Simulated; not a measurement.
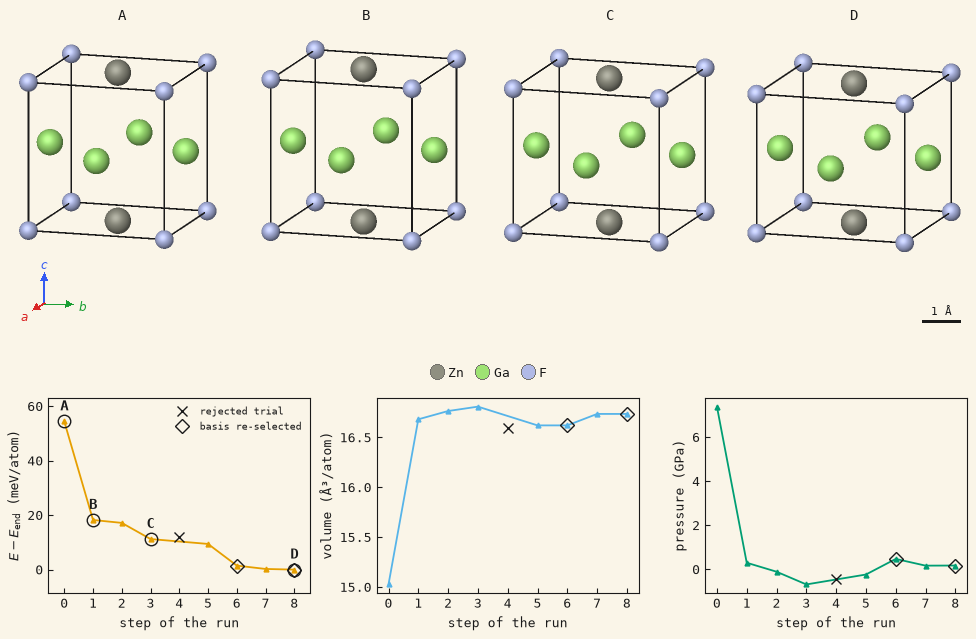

Frames of a relaxation of a crystal of ZnGa2F (a generated structure, set up in P4/mmm) (coarse preliminary run), marked on the history of the run. A ball-and-stick model of the cell of the calculation, seen slightly off an axis.

Method: DFT PBE, scalar-relativistic, plane waves, PAW. Settings: plane-wave cutoff 420 eV; k-point mesh 4 × 4 × 4; occupations gaussian; smearing width 0.1 eV; no spin polarisation; cell and atoms relaxed; force threshold 0.04 eV/Å; at most 70 steps.

Question: What happens along the run?

Answer: No atom moves by more than 0.005 Å relative to the cell. Cell: a = b 3.837 → 4.181 Å (+9.0 %), c 4.082 → 3.830 Å (−6.2 %). Volume +11.4 %. The space group stays P4/mmm (No. 123). Over 5 accepted moves (8 points after the start) the energy falls by 54.4 meV per atom. All forces vanish by symmetry, so only the cell relaxes. The pressure goes from 7.39 to 0.17 GPa. The line search rejected the trial step at point 4 of the run, counted from 0. The SCF was repeated twice at an unchanged geometry on a basis and grid sized afresh for the cell, which shifted the energy by 8.0 meV per atom at most. Energy changes below include the shifts from bases selected anew. From step 0 to 1: volume +11.0 %, energy −36.2 meV per atom. From step 1 to 3: volume +0.8 %, energy −7.0 meV per atom. From step 3 to 8: volume −0.4 %, energy −11.2 meV per atom.

```json
{"step": "0", "E − E(0), meV/atom": "0.00", "pressure, GPa": "7.39", "volume, Å³/atom": "15.026", "note": ""}
{"step": "1", "E − E(0), meV/atom": "-36.18", "pressure, GPa": "0.30", "volume, Å³/atom": "16.682", "note": ""}
{"step": "2", "E − E(0), meV/atom": "-37.25", "pressure, GPa": "-0.11", "volume, Å³/atom": "16.765", "note": ""}
{"step": "3", "E − E(0), meV/atom": "-43.18", "pressure, GPa": "-0.68", "volume, Å³/atom": "16.809", "note": ""}
{"step": "4", "E − E(0), meV/atom": "-42.54", "pressure, GPa": "-0.43", "volume, Å³/atom": "16.599", "note": "rejected"}
{"step": "5", "E − E(0), meV/atom": "-44.97", "pressure, GPa": "-0.23", "volume, Å³/atom": "16.621", "note": ""}
{"step": "6", "E − E(0), meV/atom": "-52.94", "pressure, GPa": "0.47", "volume, Å³/atom": "16.621", "note": "same geometry, new basis"}
{"step": "7", "E − E(0), meV/atom": "-54.16", "pressure, GPa": "0.17", "volume, Å³/atom": "16.736", "note": ""}
{"step": "8", "E − E(0), meV/atom": "-54.41", "pressure, GPa": "0.17", "volume, Å³/atom": "16.736", "note": "same geometry, new basis"}
```

Limits of the set-up: the k-point mesh may be coarse for a cell with partly filled bands.

The PBE cell relaxation behind this (4 atoms in its input) took 24 s of wall time on one thread of Arm Neoverse V1, with a peak memory of 0.35 GiB. Command: `dft run input.yaml --threads 1 --pin off --max-ram 2048MiB --backend cpu --events-out ev --progress --plain --runs-dir out`. The host was shared, so the time is rough. The program was a development build.
